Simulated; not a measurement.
# Relaxation around Hf on the Al site in AlN

Hf on the Al site in AlN, a crystal with space group F4̄3m: charge state −1, in a supercell of 54 atoms. The atoms were relaxed with PBE.

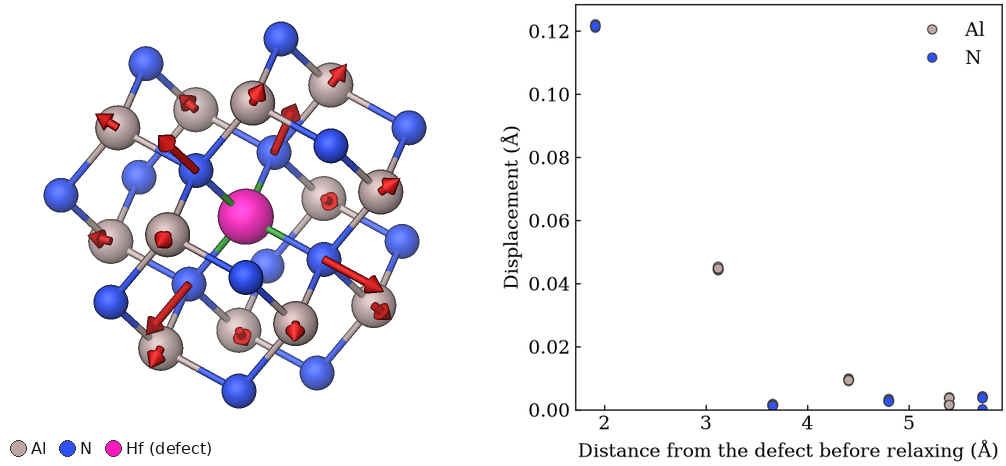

Left: the surroundings of the defect before relaxing, with arrows 12 times as long as the displacements. Right: how far each other atom moves.

The nearest neighbours of the Hf atom are four N. Their distance from it grows from 1.91 to 2.03 Å on average. The largest displacement of another atom is 0.12 Å; beyond 4.7 Å, half the shortest distance between a defect and its periodic image, no atom moves by more than 0.01 Å.

Measured cost: 25 s on 4 threads of Arm Neoverse N1, shared host (relaxation of atoms, PBE, HfAl26N27, 54 atoms, charge -1, k-mesh 1×1×1, cutoff 420 eV).
